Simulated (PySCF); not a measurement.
**C₆H₁₂AlFS: density, localisation and related maps**

```xyz
21

C    -3.6751    0.5599    1.2134
C    -2.3756    0.6066    0.9925
C    -1.5710   -0.5305    0.4376
C    -0.9504   -0.1556   -0.8696
C     0.3119   -0.3725   -1.2096
S     1.4913   -1.1723   -0.1488
C     2.9626   -1.0785   -1.1988
Al    2.0287    1.0587    0.7991
F     0.8048    1.2948    1.8823
H    -4.2149    1.4003    1.6149
H    -4.2567   -0.3254    1.0104
H    -1.8074    1.5009    1.2074
H    -0.7816   -0.8025    1.1465
H    -2.2161   -1.4018    0.2896
H    -1.6066    0.3218   -1.5858
H     0.7084   -0.1096   -2.1773
H     2.7389   -1.5163   -2.1672
H     3.7389   -1.6545   -0.7045
H     3.2800   -0.0395   -1.2974
H     3.4158    0.6081    1.3130
H     1.9654    1.8250   -0.5483
```

Geometry: GFN2-xTB.

Level of theory: PySCF 2.14.0, PBE0/pcSseg-1, SCF density, gas phase, non-relativistic.

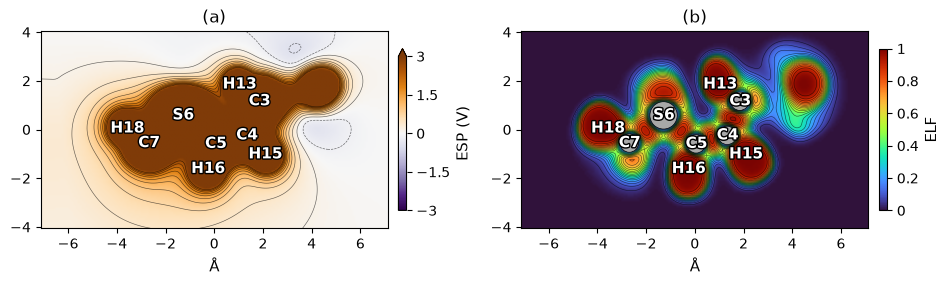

Figure 1. (a) molecular electrostatic potential; (b) electron localisation function on the plane of atoms C3, C4 and C5. Grey discs cover the atomic cores in the ELF map.

**Interpret the plot.**

The plane passes through C, S and H nuclei. C–C (1.33 Å): the ELF peaks at about 0.95 between the atoms (a multiple bond). C–S (1.78 Å): the ELF peaks at about 0.95 between the atoms; a covalent bond. C–H (1.10 Å): the ELF climbs to about 1 towards the hydrogen, as it does in any bond to H; an ordinary covalent bond to hydrogen. C–C (1.49 Å): the ELF peaks at about 0.95 between the atoms (localised, covalent bonding). The ELF also peaks beside S6, away from the bonds: lone-pair regions. In this plane, outside the dense part of the molecule, the potential is most negative (−0.4 V) near C1, which lies off the plane.

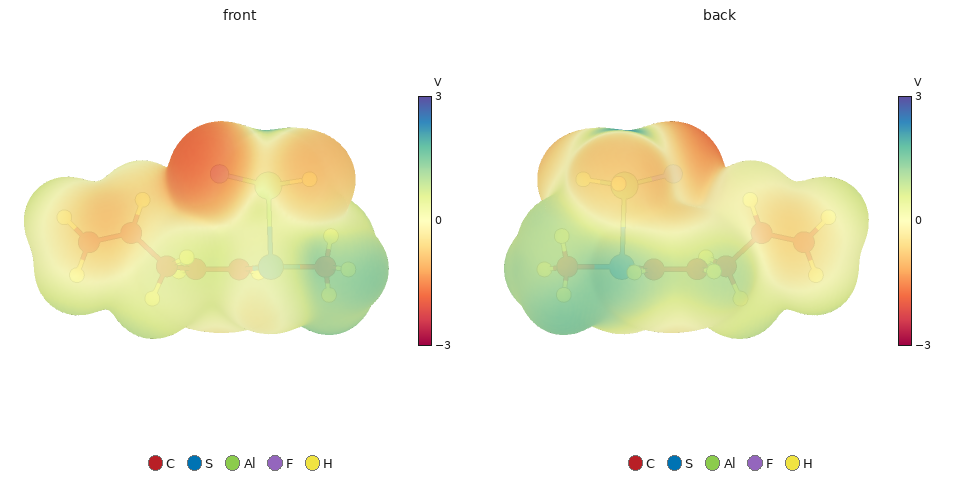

Figure 2. The molecular electrostatic potential painted on the density surface at 0.002 e/bohr³, seen from the front and from behind; red is negative and blue positive.

**Which sites attract a positive test charge, and which a negative one?**

A positive charge is drawn to the negative regions and a negative charge to the positive ones. The most negative region (about −1.8 V) lies over F9, the most positive (about +1.9 V) over Al8.

**How polar is the molecule by this calculation?**

Its dipole moment is 4.27 D.

Run time: the PBE0/pcSseg-1 NMR shielding run behind this (21 atoms in its input) took 1.9 min (wall time) on one thread of Arm Neoverse N1, with a peak memory of 1.1 GiB. The host was shared with other jobs, which can slow a run.
